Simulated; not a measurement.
**C15H11N3: density, localisation and related maps**

```
atom    x (Å)    y (Å)    z (Å)
   C  -5.5197   0.0321   0.3141
   C  -4.9653   0.8265  -0.6994
   C  -3.5744   0.8711  -0.8444
   C  -2.7637   0.1144   0.0341
   C  -1.2823   0.1112  -0.0566
   C  -0.5526   0.8471  -1.0122
   C   0.8417   0.7851  -1.0237
   C   1.5085  -0.0205  -0.0724
   C   2.9873  -0.1405  -0.0171
   C   3.5888  -0.9651   0.9582
   C   4.9812  -1.0717   1.0015
   C   5.7401  -0.3467   0.0667
   N   5.1917   0.4432  -0.8703
   C   3.8565   0.5388  -0.9027
   N   0.8126  -0.7289   0.8458
   C  -0.5184  -0.6641   0.8503
   N  -3.3075  -0.6490   1.0087
   C  -4.6367  -0.6858   1.1389
   H  -6.6076  -0.0328   0.4637
   H  -5.6113   1.4084  -1.3748
   H  -3.1277   1.4904  -1.6349
   H  -1.0647   1.4760  -1.7554
   H   1.4040   1.3616  -1.7710
   H   2.9329  -1.5026   1.6586
   H   5.4769  -1.7085   1.7501
   H   6.8435  -0.4102   0.0704
   H   3.4501   1.1988  -1.6897
   H  -1.0546  -1.2542   1.6120
   H  -5.0294  -1.3240   1.9515
```

Geometry: PBE-D4/def2-SVP; not at a stationary point (largest force 0.7 eV/Å).

The calculation used RKS PBE0-D4/def2-TZVP.

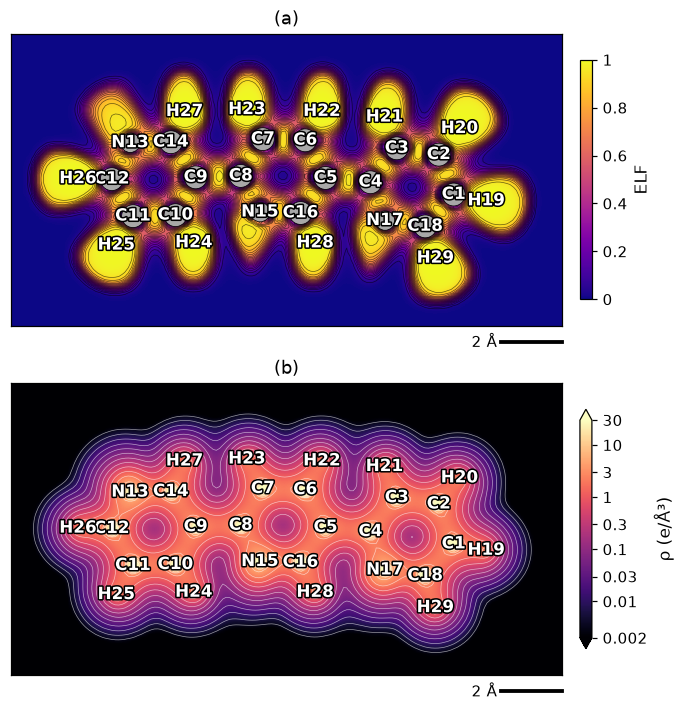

Figure 1. (a) electron localisation function; (b) total electron density on the molecular plane. Grey discs cover the atomic cores in the ELF map.

Q: Read the bonding off the picture.

A: Atoms in the plane: C, N and H.
C–N (1.33 Å): ρ at the midpoint is about 2.5 e/Å³; the ELF peaks at about 0.90 between the atoms; localised, covalent bonding.
C–C (1.40 Å): the density is about 2.1 e/Å³ at the midpoint; the ELF peaks at about 0.95 between the atoms: a covalent bond.
C–H (1.10 Å): ρ is about 2 e/Å³ halfway; the ELF climbs to about 1 towards the hydrogen, as it does in any bond to H (an ordinary covalent bond to hydrogen).
C–C (1.48 Å): ρ at the midpoint is about 1.8 e/Å³; the ELF peaks at about 0.95 between the atoms, as expected for a shared electron pair.
The ELF also peaks beside N17 and N13, away from the bonds: lone-pair regions.

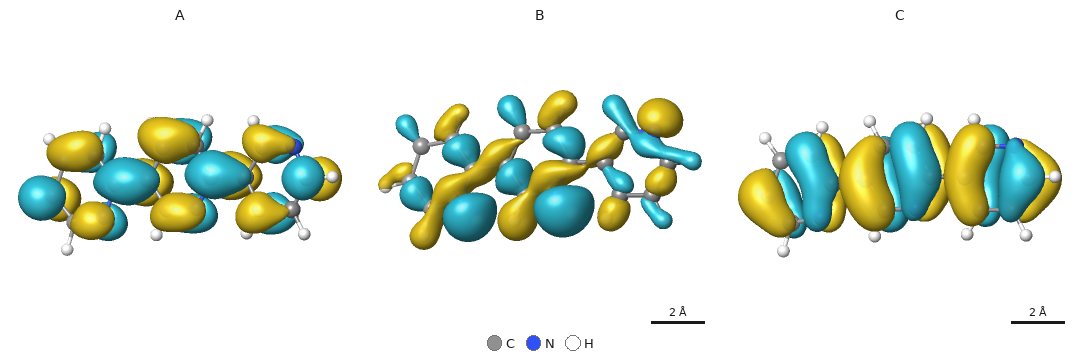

Figure 2. Three frontier orbitals at ±0.06 Å⁻³ᐟ² (yellow and cyan are the two phases), in no order.

Q: Order the three orbitals by energy and name them.

A: B is the HOMO−1 (−7.32 eV). By Hirshfeld shares it lies mainly on N15 (about 30 %), N17 (about 20 %), C16 (about 5 %) and N13 (about 5 %); it is symmetric in the molecular plane (an in-plane orbital: σ, lone-pair or in-plane π type). C is the HOMO (−6.56 eV). Its weight (Hirshfeld) is mainly on C5 (about 10 %), C8 (about 10 %), C16 (about 10 %), C9 (about 10 %), C12 (about 5 %) and C7 (about 5 %); it changes sign across the molecular plane (π type); π-bonding across C5–C16 and C7–C8; π-antibonding (a node) across C8–C9. A is the LUMO (−2.09 eV). It lies mainly on C8 (about 10 %), C5 (about 10 %), C4 (about 10 %), C6 (about 5 %), C1 (about 5 %) and C12 (about 5 %); it changes sign across the molecular plane (π type); π-bonding across C4–C5; π-antibonding (a node) across C5–C6.

Q: What is the HOMO–LUMO gap?

A: 4.47 eV between the orbital energies.

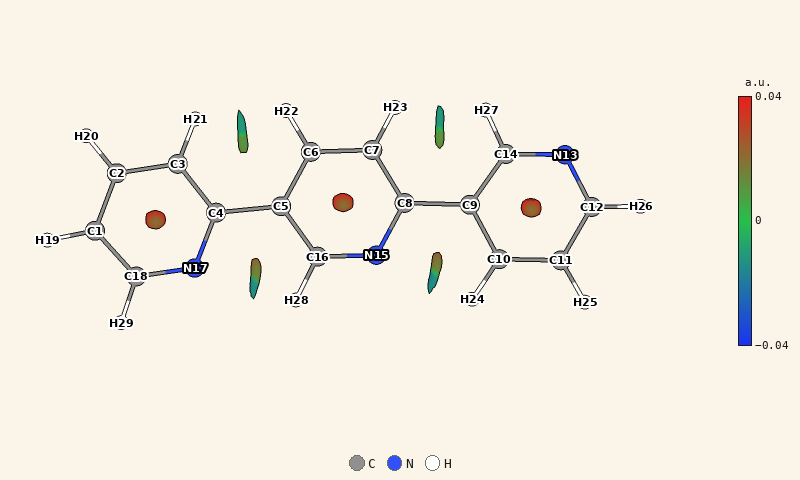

Figure 3. Non-covalent interaction (NCI) plot: the surface where the reduced density gradient is 0.5, for densities under 0.05 a.u., coloured by sign(λ₂)ρ; seen across its widest extent.

Q: What holds or crowds the atoms apart from the covalent bonds?

A:
- Between H22 and C6 on one side and H21 and C3 on the other: a weak contact, attractive (blue-green) on one side and crowded (olive to red) on the other
- Between H28 and C16 on one side and N17 on the other: a weak contact, attractive (blue-green) on one side and crowded (olive to red) on the other
- Between H24 and C10 on one side and N15 and C8 on the other: a weak contact, attractive (blue-green) on one side and crowded (olive to red) on the other
- Between H27 and C14 on one side and H23 and C7 on the other: a weak contact, attractive (blue-green) on one side and crowded (olive to red) on the other
- Inside the ring or cage of C1, C2, C3, C4, N17 and C18: steric crowding (red)
- Inside the ring or cage of C5, C6, C7, C8, N15 and C16: steric crowding (red)
- Inside the ring or cage of C9, C10, C11, C12, N13 and C14: steric crowding (red)

Time and hardware: the PBE0-D4/def2-TZVP single point behind this (29 atoms in its input) took 8 s of wall time on one NVIDIA H100 GPU, with 2 threads of AMD EPYC 7R13. Command: `dft run in.yaml --threads 2 --pin off --events-out ev --progress --plain --max-ram 32768MiB --backend cuda --devices 0, --max-vram 18GiB`. The host and GPU were shared, so the time is rough. The program was a development build.
